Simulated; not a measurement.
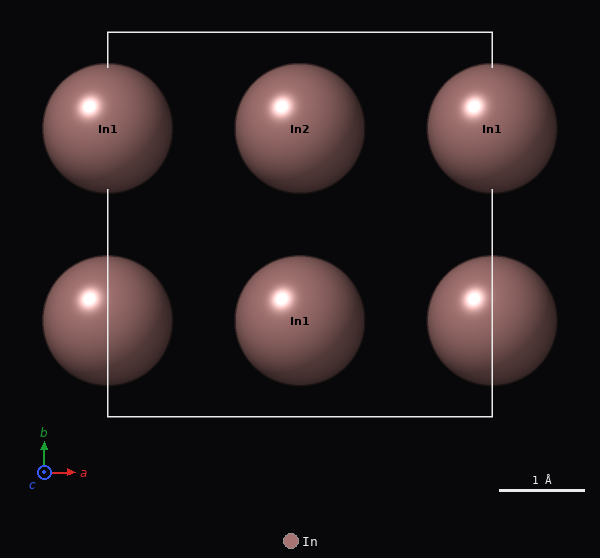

**Figure 1.** The structure (spheres-only view of the cell 2 times as large as that of the calculation, set on its symmetry axes, along the c axis; atoms are numbered from 1 in the order of the input).

# In: single-point calculation

- system: In (I4₁/amd, 2 atoms in the cell)
- method: DFT, PBE, plane waves, PAW, no spin polarisation

Figures and captions count atoms from 1; the log counts them from 0 in places.

Input file:
```yaml
crystal:
  lattice:
    - [-2.2695040518, 2.2695040518, 1.2007204764]
    - [2.2695040518, -2.2695040518, 1.2007204764]
    - [2.2695040518, 2.2695040518, -1.2007204764]
  atoms:
    - { symbol: In, position: [-0.375, -0.125, -0.25] }
    - { symbol: In, position: [0.375, 0.125, 0.25] }
  symmetry: { detect: false }
kpoints:
  mp_grid: { grid: [13, 13, 13], shift: [0.5, 0.5, 0.5] }
  band_path:
    path:
      - [0.0, 0.0, 0.0]
      - [0.0, 0.0, 0.5]
      - [-0.5, 0.5, 0.5]
      - [0.0, 0.0, 0.0]
      - [0.3199780631, 0.3199780631, -0.3199780631]
      - [-0.3199780631, 0.6800219369, 0.3199780631]
      - [-0.5, 0.5, 0.5]
      - [0.0, 0.0, 0.5]
      - [0.25, 0.25, 0.25]
    npoints: 8
scf:
  occupations: { method: fermi_dirac, width: 0.05 }
hamiltonian:
  xc: pbe
  pseudopotentials: { kind: paw }
output:
  forces: true
  stress: true
  eigenvalues: true
  populations: true
  write_density: true
  write_potential: true
  elf: true
  volumetric_format: npy
basis:
  ecutrho_ratio: 9
```

Launched with:
```bash
dft run input.yaml --threads 1 --pin off --max-ram 2048MiB --backend cpu --events-out ev --progress --plain --runs-dir out
```

Log:
```
Engine: dft, aarch64-unknown-linux-gnu
Pseudopotentials: kind: paw
Pseudopotential: In, paw, valence charge 13, recommended cutoff 420 eV (normal), In.paw
Functional definition: PBE
  parameter kappa = 0.804
  parameter beta = 0.06672455060314922
  exchange = pbe_x(kappa = kappa, mu = beta*pi^2/3)
  correlation = pbe_c(beta = beta)
Crystal: 2 atoms, lattice volume = 24.738 Å³
Basis set: ecut = 420 eV, 493 PW (Γ), exchange–correlation on 72×72×72 points (8 copies of the dense FFT grid, shifted against one another)
Bands: 17, of which v1, the nominal top of the filled ones, is band 13 counted from 1 (12 counted from 0)
Symmetry: 1 space group operations
k-points: 1099 of 2197 (time reversal used)
Non-local potential: In, projectors of the file, l = 0: 2, l = 1: 2, l = 2: 2, l = 3: 2
PAW form: soft (Blöchl's): semilocal exchange-correlation on the pseudo side does not see the compensation charge
PAW one-centre angular grid: In, 590 points (default); XC on 64 Gauss nodes
Initial density: superposition of atomic densities (neutral atoms: chi_scale 0, normalization atom), corrected by the library's trained network
Initial wavefunctions: pseudopotential atomic-orbital guess
Functional: x = pbe(κ = 0.804, μ = 0.2195149727645171), c = pbe(β = 0.06672455060314922)
SCF iter   1: F=—  HF=-11184.794495 eV  |F-HF|=—  |Δ(HF+E_count)|=         —  Δρ=8.09e-3  dr2=1.31e-2  ethr=1.77e-3  ⟨swp⟩=6.9  Hψ=104723  notcnv=0
preconditioner: auto → none  [metal: Δε(μ)=0.016 eV  Ē_g=21.540 eV  σ=0.050 eV  W_gap=0.08  n_scr=4 (ndim 8)  ℏωp=38.1 eV  f_vac=0.000  D(μ)=0.75/eV (n_scr^D=4)  sad-step TF]
SCF iter   2: F=—  HF=-11184.791590 eV  |F-HF|=—  |Δ(HF+E_count)|=   2.91e-3  Δρ=5.07e-3  dr2=5.17e-3  ethr=5.03e-5  ⟨swp⟩=2.2  Hψ=33374  notcnv=0  defer=106
SCF iter   3: F=—  HF=-11184.790585 eV  |F-HF|=—  |Δ(HF+E_count)|=   1.01e-3  Δρ=6.32e-4  dr2=9.90e-5  ethr=1.99e-5  ⟨swp⟩=2.1  Hψ=32400  notcnv=0  defer=106
SCF iter   4: F=—  HF=-11184.790556 eV  |F-HF|=—  |Δ(HF+E_count)|=   2.88e-5  Δρ=1.62e-4  dr2=3.30e-6  ethr=3.81e-7  ⟨swp⟩=2.1  Hψ=32941  notcnv=0  defer=106
iter 5 did not close the SCF: its close was put off for the readings that it lacked (scf_convergence_deferred on its scf_iter line)
SCF iter   5: F=-11184.790555 eV  HF=-11184.790555 eV  |F-HF|=2.76e-8  |Δ(HF+E_count)|=   1.04e-6  Δρ=2.32e-5  dr2=7.52e-8  ethr=1.27e-8  ⟨swp⟩=2.1  Hψ=32734  notcnv=0  defer=106
SCF iter   6: F=-11184.790555 eV  HF=-11184.790555 eV  |F-HF|=4.29e-9  |Δ(HF+E_count)|=   5.13e-9  Δρ=3.68e-6  dr2=4.92e-9  ethr=2.89e-10  ⟨swp⟩=10.7  Hψ=153094  notcnv=0
SCF 1 converged in 6 iterations: F = -11184.790555 eV  dr2 = 4.92e-9
  Residual-converged pass: ⟨swp⟩=1.0  Hψ=23102  notcnv=0  max |occ|·‖R‖ = 7.1e-9 eV (tolerance 1.0e-8 eV)  dr2=4.92e-9  dr2_onsite=3.50e-10  max |Δocc| = 3.2e-9
  greatest PAW one-centre occupation: 0.982 electrons in one spin orbital (limit 2), on the In atom at site 1 (counted from 0), in its partial waves of l = 2
```

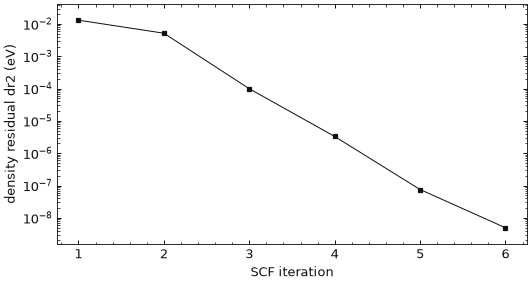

**Figure 2.** Convergence of the self-consistent field: density residual dr2 against the SCF iteration. The residual falls at every step.

```
NSCF: frozen V_eff on 65 k-points
SCF converged after 6 iterations
Free energy (F): -11184.790555 eV
Harris-Foulkes:  -11184.790555 eV  (|F-HF|=4.29e-9)
Internal energy: -11184.784336 eV  (E = F + TS)
E sigma→0 (E₀):  -11184.787445 eV
Entropy (-TS):   -0.006219 eV (-3.109 meV/atom)
Fermi energy:    26.010810 eV
--- Per-component energies (eV) ---
  E_band       = 296.607604
  E_kinetic    = 523.442798
  E_local      = -1225.435703  (includes V_loc(G=0)·N_el)
  E_nonlocal   = 737.407924
  E_hartree    = 540.936948
  E_xc         = -448.703310
  E_vxc        = -222.333309  (∫ρ·V_xc dr)
  E_paw        = -8305.286088  (= ΣΔE_a)
  E_vpaw       = -598.348622  (= ΣTr[D̂ρ^β])
  E_aug_tail   = 0.000001  (compensation charges beyond the density's cutoff)
  E_ewald      = -3007.146907
  E_smearing   = -0.006219  (= −TS)
  E_closure    = 0.000000  (closes the sum)
  Σ components = -11184.790555   (vs F -11184.790555, Δ=0.00e0)
--- Forces (eV/Å), atoms counted from 1 ---
  atom   1  In    -0.00001112    -0.00002417     0.00000015
  atom   2  In     0.00001062     0.00002374     0.00000037
  max |Σ_I F_I| component: 5.20e-7 eV/Å
--- Stress (GPa, compression-positive) ---
      244.660835       0.000000      -0.000073
        0.000000     244.660833       0.000160
       -0.000073       0.000160     244.574598
  P = ⅓ Tr σ = 244.6321 GPa (2446.321 kbar)
--- Band table (eV; the first three rows and the last of 1099) ---
  k-point 0: bands = ["6.7889", "6.9836", "7.5008", "7.5408", "9.2305", "9.5233", "9.5393", "9.8325", "9.8579", "10.5499", "11.2897", "23.3732", "24.3211", "30.6996", "31.6080", "37.4335", "37.4932"]
  k-point 1: bands = ["6.9004", "7.1337", "7.4615", "7.4937", "9.3418", "9.6083", "9.7073", "9.7928", "9.8747", "10.4701", "11.1073", "21.7453", "24.8664", "30.8452", "33.4294", "36.4528", "36.5896"]
  k-point 2: bands = ["7.0836", "7.3620", "7.4073", "7.4454", "9.3343", "9.7144", "9.7326", "9.8954", "9.9053", "10.5663", "10.9000", "19.9043", "25.7178", "30.9984", "35.2313", "35.4866", "35.6821"]
  k-point 1098: bands = ["7.2864", "7.2865", "7.8672", "7.8673", "9.3129", "9.3130", "9.8356", "9.8356", "9.8965", "9.8965", "17.2980", "17.2980", "20.3821", "20.3822", "38.3994", "38.3994", "41.7474"]
--- Löwdin populations: 2 sites ---
  site symbol       q [e]
     0     In     12.9531
     1     In     12.9531
  spilling = 0.003606 (of n_electrons = 26.000000)
```

File populations.tsv:
```
# site	symbol	l	j	q
# orbitals = lowdin
# n_electrons = 26.000000
# spilling = 0.003606
0	In	0_5S	-	0.874656
0	In	1_5P	-	2.150553
0	In	2_4D	-	9.927912
1	In	0_5S	-	0.874655
1	In	1_5P	-	2.150550
1	In	2_4D	-	9.927912
```

File rho_z.tsv:
```
# z_ang	rho[e/angstrom^3]
# format = dft-planar-average/11
# lattice	-2.269504052	2.269504052	1.200720476
# lattice	2.269504052	-2.269504052	1.200720476
# lattice	2.269504052	2.269504052	-1.200720476
# sites	2
# site	49	-0.000000000	-1.134752026	-0.300180119
# site	49	0.000000000	1.134752026	0.300180119
0.000000	5.705972e-1
0.095189	5.942397e-1
0.190378	6.646722e-1
0.285568	7.794788e-1
0.380757	9.320699e-1
0.475946	1.109238e0
0.571135	1.290179e0
0.666324	1.448520e0
0.761513	1.557359e0
0.856703	1.596204e0
0.951892	1.557359e0
1.047081	1.448519e0
1.142270	1.290177e0
1.237459	1.109236e0
1.332648	9.320676e-1
1.427838	7.794764e-1
1.523027	6.646699e-1
1.618216	5.942373e-1
1.713405	5.705949e-1
1.808594	5.942373e-1
1.903783	6.646698e-1
1.998973	7.794763e-1
2.094162	9.320674e-1
2.189351	1.109236e0
2.284540	1.290177e0
2.379729	1.448519e0
2.474918	1.557358e0
2.570108	1.596203e0
2.665297	1.557359e0
2.760486	1.448520e0
2.855675	1.290178e0
2.950864	1.109238e0
3.046053	9.320696e-1
3.141243	7.794786e-1
3.236432	6.646722e-1
3.331621	5.942396e-1
```

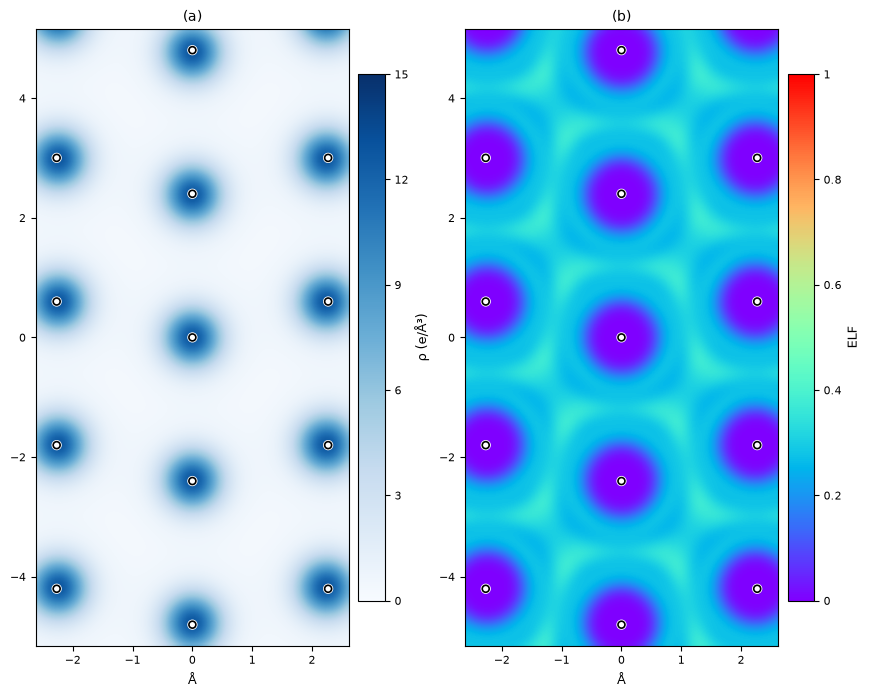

**Figure 3.** (a) valence electron density; (b) ELF on the (100) plane of the conventional cell. Circles mark the nuclei in the plane (In). Atoms in the plane: In. In–In (2.35 Å): ρ is about 0.62 e/Å³ halfway; the ELF is about 0.30 at the midpoint; no localised pair between them. In–In (2.40 Å): the density is about 0.57 e/Å³ at the midpoint; the ELF is about 0.30 at the midpoint (no localised pair between them). Away from the nuclei the density in this plane falls to 0.31 e/Å³ at its lowest. In a PAW calculation such maps are meaningful between the atoms, not at the nuclei.

Results in brief:

```json
{"quantity": "outcome", "value": "converged"}
{"quantity": "space group (tolerance 0.01 Å)", "value": "I4₁/amd (141)"}
{"quantity": "electrons treated", "value": "26"}
{"quantity": "free energy", "value": "−11184.7906 eV"}
{"quantity": "Fermi energy", "value": "26.011 eV"}
{"quantity": "pressure", "value": "244.63 GPa"}
{"quantity": "largest force (length of the vector)", "value": "under 0.001 eV/Å"}
{"quantity": "hardware", "value": "1 thread of Arm Neoverse V1, 112 GiB of memory available, shared host"}
{"quantity": "wall time", "value": "93 s"}
{"quantity": "peak memory", "value": "0.78 GiB"}
```

Remarks:

Settings chosen away from the usual ones: basis.ecutrho_ratio = 9, crystal.symmetry = {"detect": false}, kpoints.mp_grid.shift = [0.5, 0.5, 0.5]. The cell is under a pressure of 245 GPa at this level, so it is not at its equilibrium volume.
